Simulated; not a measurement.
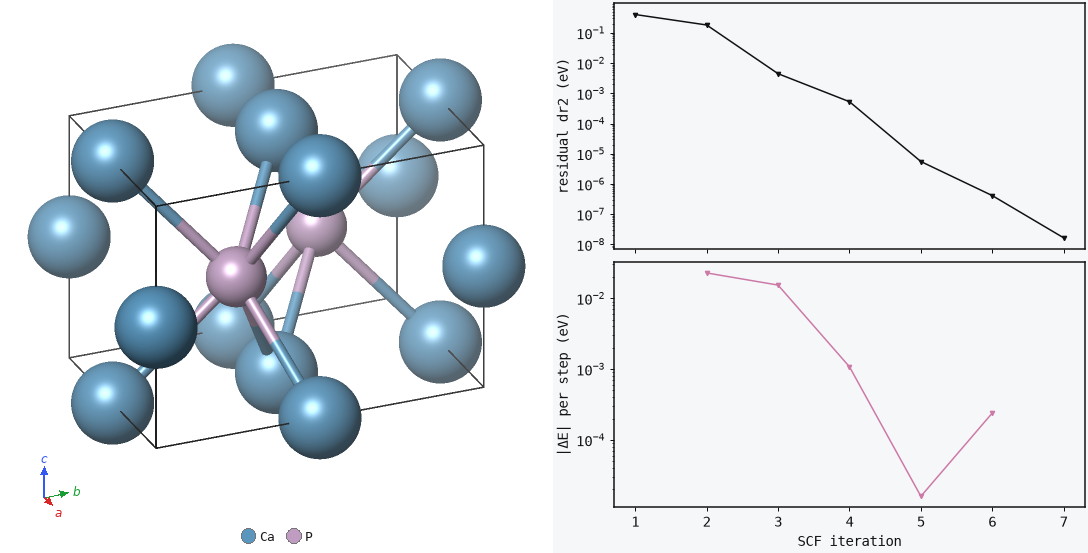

Beside the plot: the structure in its conventional cell.

The plot shows the SCF iterations of a calculation: density residual dr2, step-to-step change of the Harris–Foulkes energy. Energy differences below 3 × 10⁻⁶ eV aren't drawn. The starting density is a sum of atomic densities corrected by a trained network.

Ca2P (6 atoms in the cell), run with an electronic-structure code.

```
crystal:
  lattice:
    - [7.1317825966, 0.0, 0.0]
    - [-3.5658912983, 6.1763049029, 0.0]
    - [0.0, 0.0, 4.0378919]
  atoms:
    - { symbol: Ca, position: [0.5, 0.5, 0.0] }
    - { symbol: Ca, position: [0.0, 0.5, 0.0] }
    - { symbol: Ca, position: [0.5, 0.0, 0.0] }
    - { symbol: Ca, position: [0.0, 0.0, 0.5] }
    - { symbol: P, position: [0.3333333333, 0.6666666667, 0.5] }
    - { symbol: P, position: [0.6666666667, 0.3333333333, 0.5] }
basis:
  ecutwfc: 420
kpoints:
  mp_grid: { grid: [1, 1, 1] }
hamiltonian:
  xc: pbe
scf:
  occupations: { method: gaussian, width: 0.02 }
  max_iter: 60
output:
  forces: true
  eigenvalues: true
  stress: true
```

Launched with:
```bash
dft run input.yaml --threads 4 --pin off --max-ram 8192MiB --backend cpu --events-out ev --progress --plain --runs-dir out
```

> How did this run end?

Converged, in 7 iterations. The residual falls at every step.

> What is the residual at the start and at the end?

It starts near 0.4 and ends near 2 × 10⁻⁸ eV.

> Is anything amiss with this input?

The input holds a fault (one k-point for a small cell). The SCF closed all the same, which doesn't make the results meaningful for the real system.

Timing: the run behind this (6 atoms in its input) took 0.34 s of wall time on 4 threads of Arm Neoverse V2, with a peak memory of 0.3 GiB. The host was shared, and the program was a development build.
